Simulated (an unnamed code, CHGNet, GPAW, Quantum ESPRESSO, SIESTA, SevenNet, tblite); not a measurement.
## Generalised stacking fault on (111) (glide set) of a GaP-AlP solid solution (72 atoms) in tblite

How near does tblite come to plane waves for generalised stacking fault on (111) (glide set) of a GaP-AlP solid solution (72 atoms)?

Program: tblite 0.8.0. Level of theory: the method is named at each step. Results are calculated unless marked as measured.

### 1. The structure

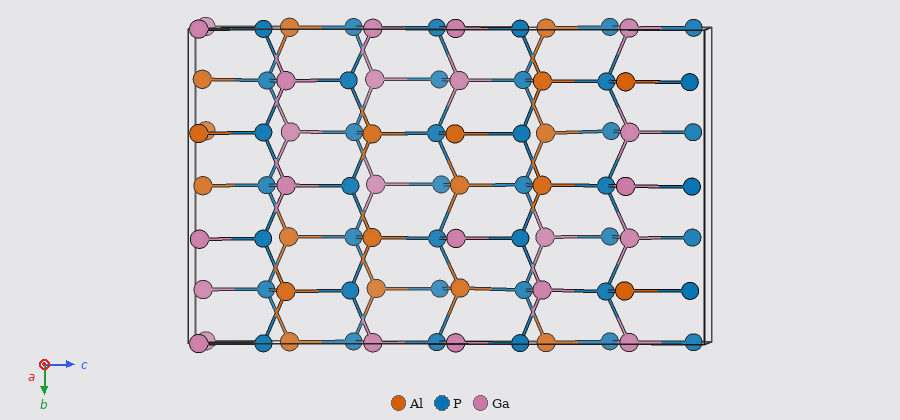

Start, viewed from the side, with the c axis across the page; aluminium orange, phosphorus blue, gallium pink. Bonds to atoms that aren't drawn are left out. Some periodic images of atoms are drawn too.

The cell holds 72 atoms: 18 Al, 36 P and 18 Ga. Its edges and angles: a = 6.683 Å, b = 11.576 Å, c = 19.233 Å, α = 90.0°, β = 83.3°, γ = 90.0°. Zinc-blende GaP lattice (a = 5.4569 Å, the value set for the mixture), cell with z along [111], 1 x 3 x 2 periods; the third cell vector is tilted by 0.333 of 1/2[11-2] and lengthened by 0.2 Å, so the cell holds one fault (glide set); displaced by a Gaussian of 0.01 Å; 18 of 36 Ga sites given to Al at random (lattice constant by Vegard's rule between GaP and AlP). Then every atom was moved at random, 0.02 Å r.m.s. a Cartesian component. The structure's axis is c.

The yardstick, on the same geometry:

```
method                                           : Kohn-Sham DFT, PBE, PAW, plane waves (unnamed code); cutoff 420 eV, Γ point, fermi-dirac smearing of 0.05 eV; PAW set soft_2
r.m.s. force component                           : 0.4057 eV/Å
longest force                                    : 1.624 eV/Å
pressure                                         : 1.212 GPa
gap (highest filled to lowest empty level) : 1.328 eV
SCF cycles                                       : 9
time                                             : 21 s on 4 threads of Arm Neoverse V1, shared host
CPU time                                         : 76 s
```

### 2. GFN1-xTB

Method: GFN1-xTB tight binding, diagonalisation.

Contents of run.py:

```python
import numpy as np
from ase.io import read
from tblite.ase import TBLite

atoms = read("structure.xyz")
atoms.calc = TBLite(method="GFN1-xTB", electronic_temperature=580, accuracy=1.0, max_iterations=250, mixer_damping=0.1, verbosity=1)
energy = atoms.get_potential_energy()
forces = atoms.get_forces()
print(f"energy {energy:.6f} eV")
print("forces (eV/A)")
for i, (a, f) in enumerate(zip(atoms, forces)):
    print(f"{i:4d} {a.symbol:2s} {f[0]:10.5f} {f[1]:10.5f} {f[2]:10.5f}")
stress = -atoms.get_stress(voigt=False) * 160.21766
print("stress (GPa, compression positive)")
for row in stress:
    print(" ".join(f"{x:10.4f}" for x in row))
print("charges (e)")
print(np.array2string(atoms.get_charges(), precision=4, suppress_small=True, max_line_width=110, threshold=100000))
```

Contents of structure.xyz:

```xyz
72
Lattice="6.68331 0.00000 0.00000 0.00000 11.57583 0.00000 2.22775 0.00000 19.10326" Properties=species:S:1:pos:R:3 pbc="T T T"
Al 3.32927 1.90202 0.38378
P 3.37534 1.94323 2.76749
Ga 5.52983 1.91835 3.54919
P 5.55030 1.90283 5.86298
Ga 6.69962 0.00498 0.38111
P 6.63403 11.57120 2.76558
Al 2.22235 0.00278 3.55454
P 2.18831 11.56495 5.90692
Ga 4.43065 0.00463 6.70715
P 4.47442 11.55777 9.06488
Al 3.35941 5.81859 0.40671
P 3.32093 5.79926 2.74972
Ga 5.59774 5.77437 3.56066
P 5.57098 5.78757 5.92564
Al 6.69452 3.84688 0.38550
P 6.66564 3.80810 2.76271
Ga 2.22102 3.85313 3.58549
P 2.18630 3.86123 5.93099
Al 4.41080 3.89260 6.67735
P 4.50269 3.86285 9.03966
Ga 1.10414 1.92934 6.64851
P 1.10405 1.93409 9.02553
Ga 3.32322 1.94289 9.84487
P 3.36220 1.92205 12.19590
Al 5.57961 1.92483 13.00015
P 5.55174 1.93953 15.35959
Ga 6.66361 11.55036 9.84716
P 6.66784 11.55905 12.22284
Al 2.23368 0.02790 13.00416
P 2.23747 11.55511 15.35425
Ga 4.46276 11.56611 16.14875
P 4.42418 11.55569 18.52405
Ga 3.36413 9.64105 0.41511
P 3.34996 9.63225 2.73559
Al 5.60128 9.67959 3.54633
P 5.57947 9.64000 5.92220
Ga 6.68832 7.73914 0.41034
P 6.68527 7.71645 2.75622
Al 2.24572 7.71460 3.51997
P 2.24505 7.71633 5.91150
Al 4.49251 7.70499 6.68003
P 4.45390 7.73856 9.07921
Ga 1.12506 5.79810 6.68347
P 1.11038 5.79972 9.09926
Al 3.33755 5.79243 9.85766
P 3.33064 5.78386 12.22379
Al 5.61096 5.76280 12.98926
P 5.53965 5.77449 15.34355
Al 6.64360 3.85718 9.82118
P 6.71970 3.84537 12.28072
Al 2.20479 3.89480 12.98162
P 2.21497 3.81574 15.40372
Ga 4.45670 3.82824 16.17530
P 4.47323 3.82373 18.50858
Al 7.79448 1.92020 16.15066
P 7.81580 1.93247 18.51698
[... 12 atom lines left out ...]
Ga 7.82081 5.77044 16.15582
P 7.78742 5.77761 18.59454
Al 7.80613 9.61847 16.11475
P 7.80740 9.61569 18.52978
```

Started as:

```
OMP_NUM_THREADS=1 python run.py > output.txt
```

Log:

```text
------------------------------------------------------------
  cycle        total energy    energy error   density error
------------------------------------------------------------
      1     -143.0117636758  -1.4316706E+02   4.6268298E-01
      2     -144.1789581453  -1.1671945E+00   3.8019297E-01
      3     -144.0525179160   1.2644023E-01   2.2652844E-01
      4     -144.2399478865  -1.8742997E-01   7.7907387E-02
      5     -144.3024874689  -6.2539582E-02   4.1478198E-02
      6     -144.3434051482  -4.0917679E-02   1.5423897E-02
      7     -144.3512259731  -7.8208249E-03   4.5020565E-03
      8     -144.3517978748  -5.7190172E-04   2.6718000E-03
      9     -144.3514181072   3.7976765E-04   3.1481372E-03
     10     -144.3517909859  -3.7287877E-04   1.5050699E-03
     11     -144.3518110973  -2.0111406E-05   8.6859791E-04
     12     -144.3518369790  -2.5881649E-05   3.2409950E-04
     13     -144.3518393061  -2.3271303E-06   6.4475234E-05
     14     -144.3518394884  -1.8225711E-07   4.1971228E-05
     15     -144.3518394861   2.2195934E-09   2.4624575E-05
     16     -144.3518394983  -1.2168329E-08   1.1284752E-05
------------------------------------------------------------
energy -3928.013628 eV
forces (eV/A)
   0 Al    0.38074    0.12081   -0.56901
   1 P    -0.98093   -0.66333   -0.97507
   2 Ga    0.15277   -0.14168    0.19834
   3 P    -0.17904    1.01787    0.49788
   4 Ga   -0.16131    0.01544   -0.42817
   5 P     1.18861   -0.23825   -0.34451
   6 Al   -0.20909   -0.06218    0.02515
   7 P     0.26368   -0.59812   -0.66336
   8 Ga   -0.26209   -0.27114    0.20068
   9 P    -0.73864   -0.47141   -0.01368
  10 Al   -0.06569   -0.34244   -0.78271
  11 P     0.23779    0.16772   -0.46675
  12 Ga   -0.53847   -0.02500    0.11397
  13 P    -0.29842   -0.15513   -0.12575
  14 Al    0.30954   -0.03020   -0.57392
  15 P     0.56426    0.37844   -0.98865
  16 Ga   -0.27902    0.10232   -0.16818
  17 P     1.15331   -0.00992   -0.20382
  18 Al    0.15895   -0.39924    0.36326
  19 P    -0.36985    0.51831   -0.57097
  20 Ga   -0.60843   -0.22970    0.60338
  21 P    -0.17446    0.38085   -0.07519
  22 Ga   -0.01738   -0.04766    0.11538
  23 P     0.01752    0.35450    0.46124
[...]
64 Ga    0.25751   -0.02273    0.59168
  65 P    -0.24136    0.59118   -0.24638
  66 Ga    0.03952    0.07000   -0.14747
  67 P     0.16032   -0.27241    1.45113
  68 Ga   -0.70149   -0.08771    0.74710
  69 P    -0.28060   -0.26729    0.34380
  70 Al   -0.13993    0.07993    0.55584
  71 P    -0.34853    0.34737   -0.26428
stress (GPa, compression positive)
    1.3146    -0.0492    -0.4282
   -0.0492    10.5033    -0.0588
   -0.4282    -0.0588     4.7695
charges (e)
[ 0.1001 -0.1604  0.2148 -0.1838  0.1985 -0.1589  0.1126 -0.1669  0.2161 -0.1819  0.0927 -0.1578  0.2177
 -0.1669  0.105  -0.1679  0.2073 -0.1687  0.095  -0.1588  0.2037 -0.179   0.2217 -0.1664  0.1506 -0.1643
  0.2104 -0.1719  0.1269 -0.159   0.2248 -0.1693  0.1892 -0.1515  0.134  -0.1643  0.1912 -0.1597  0.1249
 -0.1673  0.1408 -0.1652  0.2307 -0.1732  0.1387 -0.1678  0.1233 -0.1732  0.1306 -0.1557  0.1489 -0.1676
  0.2308 -0.1653  0.1366 -0.162   0.136  -0.1711  0.1063 -0.1713  0.2162 -0.1678  0.2316 -0.1744  0.2181
 -0.1689  0.194  -0.1738  0.2082 -0.1648  0.0905 -0.1714]
```

Banners, paths, timers and routine set-up lines are dropped from the logs unmarked, and long logs keep their key lines alone; longer cuts are marked.

Compared with the plane-wave run:

| Item | Value |
| --- | --- |
| r.m.s. force component | 0.4873 eV/Å |
| r.m.s. difference of force components | 281.5 meV/Å |
| longest difference of force vectors | 845.8 meV/Å |
| force difference over r.m.s. force | 69.4 % |
| slope of forces against the reference's | 0.9806 |
| correlation of force components | 0.8164 |
| pressure | 5.529 GPa |
| pressure difference | 4.317 GPa |

Length of the force difference by element (eV/Å):

```
element  atoms  mean  most
     Al     18  0.32  0.58
     Ga     18  0.24  0.43
      P     36  0.60  0.85
```

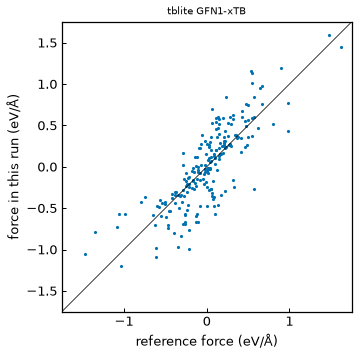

Force components against those of the reference; the line marks equality.

The surroundings of Al71, whose charge lies farthest from its element's mean, nearest first, numbered as they follow in the input and with coordinates relative to it.

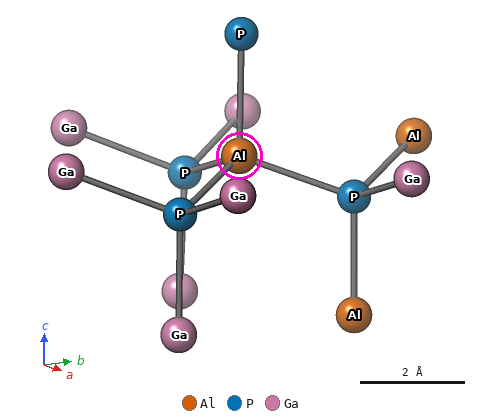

The atoms of the table, within 3.9 Å (arrows a, b, c point along x, y, z); some may hide others; the central atom is ringed.

```csv
atom,x,y,z,distance (Å),bonds,Mulliken charge (e),Fx,Fy,Fz (eV/Å)
Al71,0.00,0.00,0.00,0.00,4,0.09,-0.14,0.08,0.56
P66,1.12,-1.92,-0.76,2.35,4,-0.17,-0.24,0.59,-0.25
P62,-2.22,0.06,-0.78,2.36,4,-0.17,0.84,-0.53,0.23
P30,1.11,1.94,-0.76,2.36,4,-0.16,-0.48,0.09,-0.32
P72,0.00,0.00,2.42,2.42,4,-0.17,-0.35,0.35,-0.26
Ga67,3.32,-1.89,0.05,3.82,4,0.19,0.04,0.07,-0.15
Ga65,1.10,-1.89,-3.15,3.84,4,0.22,0.26,-0.02,0.59
Ga61,-2.24,0.00,-3.13,3.85,4,0.22,-0.05,0.06,0.23
Ga69,0.01,-3.85,0.04,3.85,4,0.21,-0.70,-0.09,0.75
Al29,1.11,1.99,-3.11,3.85,4,0.13,-0.23,-0.08,0.22
Ga67,-3.36,-1.89,0.05,3.86,4,0.19,0.04,0.07,-0.15
Ga31,3.34,1.95,0.03,3.87,4,0.22,-0.46,0.25,0.36
Ga31,-3.34,1.95,0.03,3.87,4,0.22,-0.46,0.25,0.36
Al55,-0.01,3.88,0.04,3.88,4,0.14,-0.30,-0.36,0.43
```

Atoms are counted from 1 here, from 0 in the log.

Forces lie 69 % from the reference's.

### 3. What came out

```json
{
 "force difference from the reference": "tblite GFN1-xTB, 69 %"
}
```

Tight binding differs by 69 % (tblite GFN1-xTB); it is another model, with fitted parameters of its own, and the xTB methods hold dispersion. One electronic-structure run, tblite GFN1-xTB, at 69 %: too far off to be of use; its pressure misses by +4.3 GPa. Periodic xTB results under one method name differ between programs and library versions. The reference's stress is far from hydrostatic: its diagonal is -3.2, 6.2, 0.5 GPa, compression counted positive. The host structure and its lattice constant were typed by rule, without a check against the phase diagram. The electronic-structure runs sample only Γ, in a cell whose shortest periodic width is 7 Å.

[Also dropped from logs without a mark: logging warnings of Python, and SIESTA's first energy breakdown and zero terms.]

[Logs are printed without paths, hosts, clocks, repeated set-up lines and the standing remarks that a program may print on its own settings, such as how far it seeks lower states.]

[Hosts, paths, dates, database ids (printed as entryN), source tags and the programs' standing remarks are cut or masked in the printed files.]

[This study's Quantum ESPRESSO runs used version 7.5.]
